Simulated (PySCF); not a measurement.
# C₈H₅ClO₂S (triplet): open-shell or spin-flip excitations

Wanted: open-shell or spin-flip excitations for C₈H₅ClO₂S (triplet) (`C#Cc1ccccc1S(=O)(=O)Cl`).

Computed with PySCF 2.14.0 and routines of our own; the level stands in each step. Atoms count from 0.

## 1. The starting structure

17 atoms, charge 0, multiplicity 3; geometry from: GFN2-xTB.

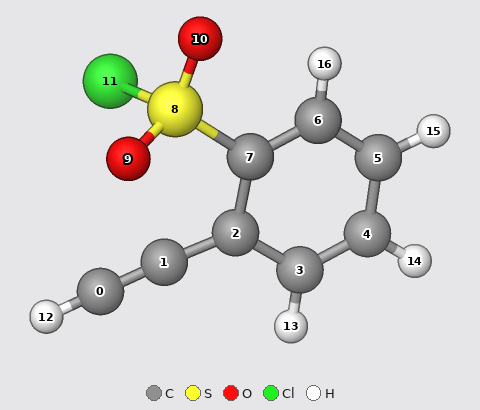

The starting geometry (carbon grey, sulfur yellow, oxygen red, chlorine green, hydrogen white).

## 2. Open-shell or spin-flip excitations: unrestricted TDA BHandHLYP/def2-SVP

The job: settings as JSON, then the geometry in Å.

```
{"job": {"kind": "uabs", "xc": "BHandHLYP", "basis": "def2-SVP", "nstates": 10, "tda": true}, "charge": 0, "multiplicity": 3}
C     -2.096717    -2.255906     0.777489
C     -1.134935    -1.521774     0.548114
C     -0.046107    -0.755931     0.307243
C      1.292459    -1.307567     0.186814
C      2.319935    -0.545513    -0.245180
C      2.131939     0.845341    -0.567707
C      0.862134     1.418631    -0.447634
C     -0.177826     0.683235     0.029313
S     -1.761572     1.398322     0.149373
O     -2.507373     0.900514     1.259456
O     -1.700013     2.806847    -0.076971
Cl    -2.657317     0.588351    -1.522775
H     -2.928899    -2.828898     1.060259
H      1.420865    -2.352529     0.422681
H      3.307933    -0.964760    -0.351375
H      2.977056     1.444722    -0.860427
H      0.691440     2.458945    -0.678584
```

With the program's defaults for keys left out, this is: unrestricted TDA BHandHLYP/def2-SVP, vertical, gas phase, core orbitals frozen in the response.

Started as:

```sh
$ OMP_NUM_THREADS=1 python excited_run.py task.json out
```

This one command runs all jobs of the session in turn.

Standard output:

```text
coarse grid: 17208 points
cycle   1  E = -1315.1508787747  dE =  3.365e+00  |g| = 7.970e-01  |ddm| = 3.991e+00
cycle   2  E = -1314.8750222035  dE =  2.759e-01  |g| = 1.197e+00  |ddm| = 2.207e+00
cycle   3  E = -1315.4235474382  dE = -5.485e-01  |g| = 1.100e-01  |ddm| = 1.426e+00
cycle   4  E = -1315.4290661504  dE = -5.519e-03  |g| = 7.291e-02  |ddm| = 2.369e-01
cycle   5  E = -1315.4324399478  dE = -3.374e-03  |g| = 2.478e-02  |ddm| = 1.126e-01
cycle   6  E = -1315.4331318048  dE = -6.919e-04  |g| = 1.298e-02  |ddm| = 5.524e-02
cycle   7  E = -1315.4335558136  dE = -4.240e-04  |g| = 6.655e-03  |ddm| = 5.231e-02
cycle   8  E = -1315.4337000562  dE = -1.442e-04  |g| = 4.114e-03  |ddm| = 3.435e-02
cycle   9  E = -1315.4337365326  dE = -3.648e-05  |g| = 2.487e-03  |ddm| = 1.398e-02
cycle  10  E = -1315.4337532103  dE = -1.668e-05  |g| = 1.477e-03  |ddm| = 8.335e-03
cycle  11  E = -1315.4337643542  dE = -1.114e-05  |g| = 9.377e-04  |ddm| = 8.323e-03
cycle  12  E = -1315.4337692084  dE = -4.854e-06  |g| = 6.910e-04  |ddm| = 5.897e-03
final grid: 162432 points
cycle  13  E = -1315.5512228276  dE = -2.182e-05  |g| = 1.802e-03  |ddm| = 2.495e-02
cycle  14  E = -1315.5512242364  dE = -1.409e-06  |g| = 1.741e-03  |ddm| = 5.878e-03
cycle  15  E = -1315.5512260423  dE = -1.806e-06  |g| = 5.398e-04  |ddm| = 2.822e-03
cycle  16  E = -1315.5512265949  dE = -5.526e-07  |g| = 3.993e-04  |ddm| = 1.113e-03
cycle  17  E = -1315.5512273492  dE = -7.543e-07  |g| = 2.935e-04  |ddm| = 1.751e-03
cycle  18  E = -1315.5512280378  dE = -6.886e-07  |g| = 2.294e-04  |ddm| = 2.166e-03
cycle  19  E = -1315.5512286936  dE = -6.558e-07  |g| = 1.202e-04  |ddm| = 3.344e-03
cycle  20  E = -1315.5512288083  dE = -1.147e-07  |g| = 8.446e-05  |ddm| = 1.239e-03
cycle  21  E = -1315.5512288572  dE = -4.881e-08  |g| = 4.910e-05  |ddm| = 9.750e-04
cycle  22  E = -1315.5512288654  dE = -8.292e-09  |g| = 2.730e-05  |ddm| = 3.173e-04
cycle  23  E = -1315.5512288682  dE = -2.770e-09  |g| = 1.353e-05  |ddm| = 2.065e-04
cycle  24  E = -1315.5512288687  dE = -4.497e-10  |g| = 8.371e-06  |ddm| = 5.635e-05
converged SCF energy = -1315.5512288687

Static polarisability (au): isotropic 119.121, principal 67.307 109.640 180.415

<S^2> of the reference = 2.0700 (exact 2.0000)

Excitations
state   eV       nm        f      <S^2>   main configurations
  1   1.7577    705.4   0.00050   2.203   Hb->Lb 0.47, Ha->La 0.42
  2   1.8984    653.1   0.00024   2.085   H-1b->Lb 0.90
  3   2.4021    516.1   0.03311   2.074   Ha->La 0.48, Hb->Lb 0.46
  4   2.8581    433.8   0.06332   2.129   H-2b->Lb 0.58, H-3b->Lb 0.21, Ha->L+3a 0.11
  5   3.5865    345.7   0.02561   2.180   Ha->L+1a 0.75
  6   3.7235    333.0   0.00159   2.109   Ha->L+2a 0.87
  7   3.8537    321.7   0.00045   2.164   H-3b->Lb 0.63, H-2b->Lb 0.28
  8   4.0068    309.4   0.00150   2.170   H-4b->Lb 0.70, H-5b->Lb 0.10
  9   4.1812    296.5   0.00681   2.416   H-5b->Lb 0.46, H-10b->Lb 0.10
 10   4.6352    267.5   0.00411   2.265   H-6b->Lb 0.49, H-4b->Lb 0.14, H-5b->Lb 0.10
```

Wall time 6.4 min (1 thread of AMD EPYC, shared host); peak memory 0.81 GiB.

In short:

| quantity | value |
| --- | --- |
| ⟨S²⟩ | 2.070 |

Löwdin spin populations:

C0 0.63; C1 -0.10; C2 0.47; C3 0.17; C4 0.00; C5 0.57; C6 -0.14; C7 0.34; S8 0.02; O9 0.01; O10 0.01; Cl11 0.03; H12 0.00; H13 0.00; H14 0.00; H15 0.00; H16 0.00

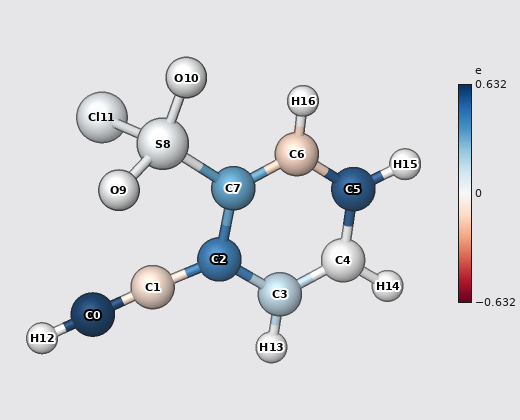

Löwdin spin populations, as colours on the atoms.

The fields below are evaluated on a grid from the run's orbitals.

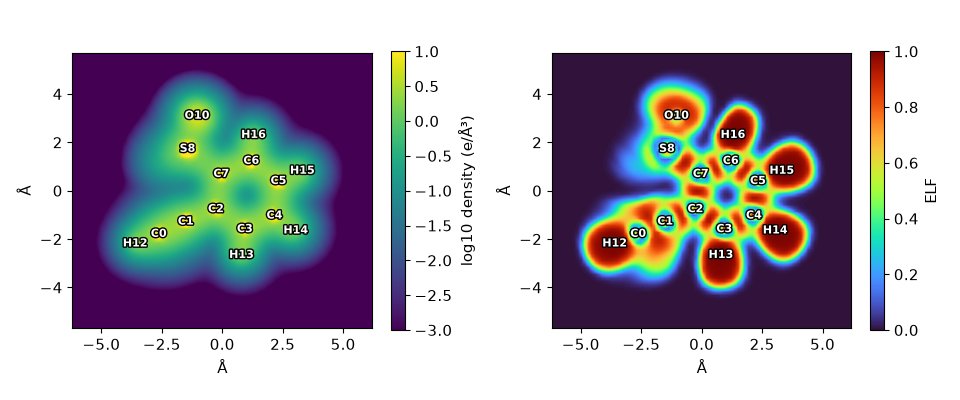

Density (left) and ELF (right) in a plane through or near 15 of the atoms.

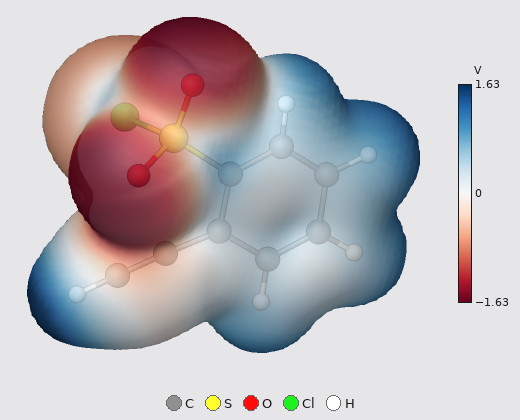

Electrostatic potential on the surface of density 0.002 e/bohr³; red is low, blue high. It runs from -1.63 V near O9 to 1.59 V near H12.

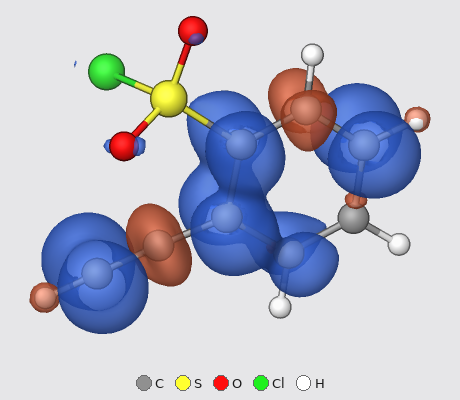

Spin density at ±0.03 e/Å³ (alpha excess blue, beta excess red).

## 3. Open-shell or spin-flip excitations: collinear spin-flip TDA M06-2X/def2-SVP

The job, as its differences from that of step 2:

```diff
@@ -1,2 +1,2 @@
-{"job": {"kind": "uabs", "xc": "BHandHLYP", "basis": "def2-SVP", "nstates": 10, "tda": true}, "charge": 0, "multiplicity": 3}
+{"job": {"kind": "uabs", "xc": "M06-2X", "basis": "def2-SVP", "nstates": 8, "spin_flip": true}, "charge": 0, "multiplicity": 3}
 C     -2.096717    -2.255906     0.777489
```

Level: collinear spin-flip TDA M06-2X/def2-SVP, vertical, gas phase, core orbitals frozen in the response.

Standard output:

```text
coarse grid: 76792 points
cycle   1  E = -1315.3293343372  dE =  3.477e+00  |g| = 7.889e-01  |ddm| = 4.025e+00
cycle   2  E = -1314.9906449533  dE =  3.387e-01  |g| = 1.260e+00  |ddm| = 2.278e+00
cycle   3  E = -1315.5945231689  dE = -6.039e-01  |g| = 1.121e-01  |ddm| = 1.495e+00
cycle   4  E = -1315.5996425022  dE = -5.119e-03  |g| = 7.344e-02  |ddm| = 2.389e-01
cycle   5  E = -1315.6027174415  dE = -3.075e-03  |g| = 2.329e-02  |ddm| = 1.101e-01
cycle   6  E = -1315.6032182372  dE = -5.008e-04  |g| = 1.053e-02  |ddm| = 5.108e-02
cycle   7  E = -1315.6034572497  dE = -2.390e-04  |g| = 5.152e-03  |ddm| = 4.364e-02
cycle   8  E = -1315.6035387273  dE = -8.148e-05  |g| = 3.149e-03  |ddm| = 3.045e-02
cycle   9  E = -1315.6035583116  dE = -1.958e-05  |g| = 1.599e-03  |ddm| = 1.353e-02
cycle  10  E = -1315.6035650476  dE = -6.736e-06  |g| = 8.516e-04  |ddm| = 6.907e-03
final grid: 162432 points
cycle  11  E = -1315.6038030487  dE = -8.609e-06  |g| = 1.495e-03  |ddm| = 1.272e-02
cycle  12  E = -1315.6038046216  dE = -1.573e-06  |g| = 1.504e-03  |ddm| = 4.947e-03
cycle  13  E = -1315.6038060405  dE = -1.419e-06  |g| = 4.807e-04  |ddm| = 2.451e-03
cycle  14  E = -1315.6038065851  dE = -5.446e-07  |g| = 3.304e-04  |ddm| = 1.349e-03
cycle  15  E = -1315.6038073910  dE = -8.059e-07  |g| = 2.168e-04  |ddm| = 2.872e-03
cycle  16  E = -1315.6038076881  dE = -2.971e-07  |g| = 1.049e-04  |ddm| = 1.963e-03
cycle  17  E = -1315.6038077757  dE = -8.767e-08  |g| = 5.844e-05  |ddm| = 1.282e-03
cycle  18  E = -1315.6038077859  dE = -1.019e-08  |g| = 2.984e-05  |ddm| = 3.245e-04
cycle  19  E = -1315.6038077901  dE = -4.220e-09  |g| = 1.831e-05  |ddm| = 1.856e-04
cycle  20  E = -1315.6038077915  dE = -1.323e-09  |g| = 1.278e-05  |ddm| = 8.760e-05
cycle  21  E = -1315.6038077923  dE = -8.058e-10  |g| = 8.103e-06  |ddm| = 8.828e-05
converged SCF energy = -1315.6038077923

<S^2> of the reference = 2.0308 (exact 2.0000)

Spin-flip excitations, energies against the reference
state   eV       nm        f      <S^2>   main configurations
  1  -3.0368        -   0.00000   0.081   Ha->Lb 0.96
  2  -0.2415    443.5   0.00014   2.087   H-1a->Lb 0.46, Ha->L+1b 0.39, Ha->L+2b 0.09
  3   1.0889    300.5   0.07235   0.995   Ha->L+2b 0.31, Ha->L+1b 0.23, H-3a->Lb 0.17
  4   1.5107    272.6   0.00039   1.036   H-2a->Lb 0.67, H-3a->Lb 0.18
  5   1.7711    257.9   0.77203   0.265   H-1a->Lb 0.41, Ha->L+1b 0.30, Ha->L+2b 0.15
  6   2.2938    232.6   0.21902   0.958   H-3a->Lb 0.23, Ha->L+2b 0.17, H-8a->Lb 0.16, H-9a->Lb 0.09
  7   2.5113    223.5   0.35158   0.938   Ha->L+2b 0.23, H-8a->Lb 0.17, H-3a->Lb 0.12, H-4a->Lb 0.09
  8   3.1844    199.3   0.01157   1.038   Ha->L+4b 0.74, Ha->L+3b 0.16
```

Run time: 4.6 min. Hardware: 1 thread of AMD EPYC, shared host; peak memory 0.8 GiB.

The ⟨S²⟩ below is that of the reference state, of multiplicity 3.

Key values:

| quantity | value |
| --- | --- |
| low spin less high spin | -2.795 eV |
| ⟨S²⟩ | 2.031 |

## 4. Open-shell or spin-flip excitations: unrestricted TDA PW91/cc-pVDZ

The job, as its differences from that of step 3:

```diff
@@ -1,2 +1,2 @@
-{"job": {"kind": "uabs", "xc": "M06-2X", "basis": "def2-SVP", "nstates": 8, "spin_flip": true}, "charge": 0, "multiplicity": 3}
+{"job": {"kind": "uabs", "xc": "PW91", "basis": "cc-pVDZ", "nstates": 10, "tda": true, "scf": {"guess": "sap", "fallback": true}}, "charge": 0, "multiplicity": 3}
 C     -2.096717    -2.255906     0.777489
```

Level: unrestricted TDA PW91/cc-pVDZ, vertical, gas phase, core orbitals frozen in the response.

Standard output, shortened:

```text
final grid: 162432 points
cycle   1  E = -1142.2459841901  dE =  1.618e+02  |g| = 7.011e+00  |ddm| = 1.272e+02
cycle   2  E = -611.0725607160  dE =  5.312e+02  |g| = 1.668e+01  |ddm| = 1.338e+02
cycle   3  E = -1124.7736837288  dE = -5.137e+02  |g| = 1.079e+01  |ddm| = 5.607e+01
cycle   4  E = -1195.7994238663  dE = -7.103e+01  |g| = 9.994e+00  |ddm| = 3.730e+01
cycle   5  E = -1237.4385236218  dE = -4.164e+01  |g| = 8.840e+00  |ddm| = 2.212e+01
cycle   6  E = -1223.2352591715  dE =  1.420e+01  |g| = 8.884e+00  |ddm| = 1.748e+01
cycle   7  E = -1223.7368688993  dE = -5.016e-01  |g| = 9.125e+00  |ddm| = 5.571e+00
cycle   8  E = -1223.7072851388  dE =  2.958e-02  |g| = 9.113e+00  |ddm| = 1.046e+00
cycle   9  E = -1224.1319279787  dE = -4.246e-01  |g| = 9.189e+00  |ddm| = 1.373e+00
cycle  10  E = -1069.3240278341  dE =  1.548e+02  |g| = 8.073e+00  |ddm| = 1.012e+02
[... 19 cycles left out ...]
cycle  30  E = -1316.2953885431  dE = -1.706e-06  |g| = 9.192e-04  |ddm| = 4.341e-03
cycle  31  E = -1316.2953889376  dE = -3.945e-07  |g| = 6.552e-04  |ddm| = 2.288e-03
cycle  32  E = -1316.2953891020  dE = -1.644e-07  |g| = 3.535e-04  |ddm| = 1.404e-03
cycle  33  E = -1316.2953890491  dE =  5.285e-08  |g| = 4.306e-04  |ddm| = 1.437e-03
cycle  34  E = -1316.2953891591  dE = -1.100e-07  |g| = 1.307e-04  |ddm| = 1.005e-03
cycle  35  E = -1316.2953891483  dE =  1.080e-08  |g| = 1.695e-04  |ddm| = 4.394e-04
cycle  36  E = -1316.2953891646  dE = -1.631e-08  |g| = 7.941e-05  |ddm| = 3.884e-04
cycle  37  E = -1316.2953891681  dE = -3.479e-09  |g| = 3.450e-05  |ddm| = 1.641e-04
cycle  38  E = -1316.2953891683  dE = -2.055e-10  |g| = 3.341e-05  |ddm| = 9.024e-05
cycle  39  E = -1316.2953891687  dE = -3.702e-10  |g| = 1.897e-05  |ddm| = 6.807e-05
converged SCF energy = -1316.2953891687

Static polarisability (au): isotropic 129.193, principal 67.788 132.399 187.391

<S^2> of the reference = 2.0119 (exact 2.0000)

Excitations
state   eV       nm        f      <S^2>   main configurations
  1   1.0087   1229.1   0.00067   2.018   Hb->Lb 0.96
  2   1.1559   1072.6   0.00027   2.020   H-1b->Lb 0.75, Ha->La 0.20
  3   1.1690   1060.6   0.00023   2.022   H-2b->Lb 0.65, Ha->La 0.22, H-1b->Lb 0.12
  4   1.6185    766.0   0.02669   2.015   Ha->La 0.52, H-2b->Lb 0.31, H-1b->Lb 0.09
  5   1.7730    699.3   0.00159   2.018   H-3b->Lb 0.96
  6   1.9434    638.0   0.00113   2.020   H-4b->Lb 0.94
  7   2.1561    575.0   0.00121   2.021   H-5b->Lb 0.64, Ha->L+1a 0.22, H-6b->Lb 0.12
  8   2.3291    532.3   0.01731   2.019   Ha->L+1a 0.62, H-5b->Lb 0.28
  9   2.4693    502.1   0.02180   2.018   H-6b->Lb 0.60, H-7b->Lb 0.18, Ha->L+3a 0.09
 10   2.6875    461.3   0.01630   2.020   H-7b->Lb 0.73
```

Run time: 14 min. Hardware: 1 thread of AMD EPYC, shared host; peak memory 0.67 GiB.

Key values:

| quantity | value |
| --- | --- |
| ⟨S²⟩ | 2.012 |

## 5. Summary of results

```
                                                                                           quantity                        value
lowest and brightest state of nearly pure spin, of 10 (step 2, unrestricted TDA BHandHLYP/def2-SVP)  1.76 eV; 2.86 eV, f = 0.063
                                                              surface potential, least and greatest           -1.63 V and 1.59 V
                          low spin less high spin (step 3, collinear spin-flip TDA M06-2X/def2-SVP)                    -2.795 eV
      lowest and brightest state of nearly pure spin, of 10 (step 4, unrestricted TDA PW91/cc-pVDZ)  1.01 eV; 1.62 eV, f = 0.027
```

What this shows: States whose ⟨S²⟩ lies well above the reference's are mixtures of spin states, an artefact of the unrestricted response, and are left out of the summary. The lowest state of nearly pure spin runs from 1.01 to 1.76 eV over the runs.
